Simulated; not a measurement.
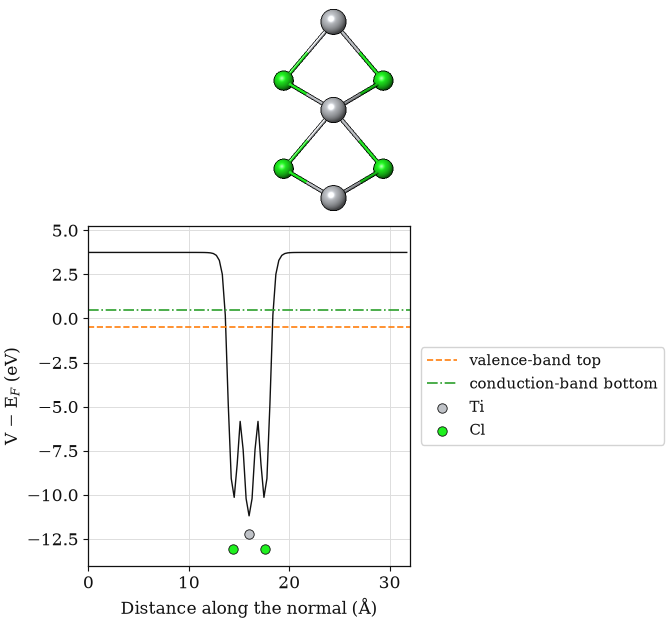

Plane-averaged electrostatic potential energy of an electron across the slab; circles at the bottom mark the heights of the atoms. The structure is drawn too.

The input:

```
crystal:
  lattice:
    - [3.2388217088, 0.0, 0.0]
    - [-1.6194108544, 2.8049018782, 0.0]
    - [0.0, 0.0, 32.0]
  atoms:
    - { symbol: Ti, position: [0.0, 0.0, 0.5] }
    - { symbol: Cl, position: [0.3333333333, 0.6666666667, 0.549558264] }
    - { symbol: Cl, position: [0.3333333333, 0.6666666667, 0.450441736] }
  periodic: [true, true, false]
basis:
  ecutwfc: 420
kpoints:
  mp_grid: { grid: [12, 12, 1] }
  band_path:
    path:
      - [0, 0, 0]
      - [0.5, 0, 0]
      - [0.3333333333333, 0.3333333333333, 0]
      - [0, 0, 0]
    npoints: 16
hamiltonian:
  xc: pbe
  dispersion: d3bj
scf:
  occupations: { method: gaussian, width: 0.02 }
output:
  forces: true
  stress: true
  eigenvalues: true
  populations: true
  dos: { projected: true, de: 0.02, nscf_kmesh: { grid: [24, 24, 1] } }
  bader: true
  write_density: true
  write_potential: true
  elf: true
  volumetric_format: npy
```

Launched with:
```bash
dft run input.yaml --threads 2 --pin off --max-ram 5120MiB --backend cpu --events-out ev --progress --plain --runs-dir out
```

> What are the ionisation potential and the electron affinity of the slab?

From the vacuum level at the right face the ionisation potential is 4.21 eV and the electron affinity 3.29 eV; the left face gives the same. The slab's gap, their difference before rounding, is 0.92 eV. The two vacuum levels agree, so the slab has no net dipole along its normal.

> How thick are slab and vacuum?

The outermost atoms are 3.2 Å apart, which leaves 28.8 Å of vacuum in a cell 32.0 Å high.

Run time: the PBE+D3(BJ) single point behind this (3 atoms in its input) took 24 s (wall time) on 2 threads of Arm Neoverse V2, with a peak memory of 0.53 GiB. The host was shared, so the time is rough. The program was a development build.
